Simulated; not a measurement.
# Electron bands of Y2C(OH)2 MXene monolayer in an electric field

Y2C(OH)2 MXene monolayer, a = 3.565 Å in the plane. A PBE calculation by the program (a plane-wave cutoff of 420 eV and 18 × 18 × 1 k-points). The field stands at right angles to the layer. Each panel has its zero at its own valence-band top.

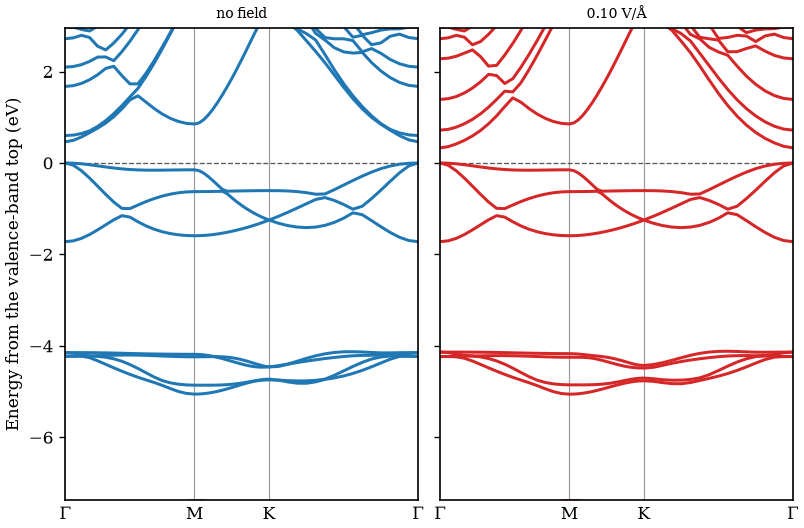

| field | gap on the path (eV) | smallest vertical gap (eV) | valence top | conduction bottom |
| --- | --- | --- | --- | --- |
| no field | 0.46 | 0.46 | Γ | Γ |
| 0.10 V/Å | 0.33 | 0.33 | Γ | Γ |

The gap on this path is largest with no field, 0.46 eV, and smallest with 0.10 V/Å, 0.33 eV. PBE as a rule gives too small a gap, so the measured one is probably larger.

Wall times of the underlying runs (PBE-D3(BJ), Y2H2CO2, 7 atoms, k-mesh 18×18×1, cutoff 420 eV), all on 2 threads of Arm Neoverse V2, shared host:

| run | wall time |
| --- | --- |
| SCF, bands and DOS | 35 s |
| SCF and bands | 36 s |
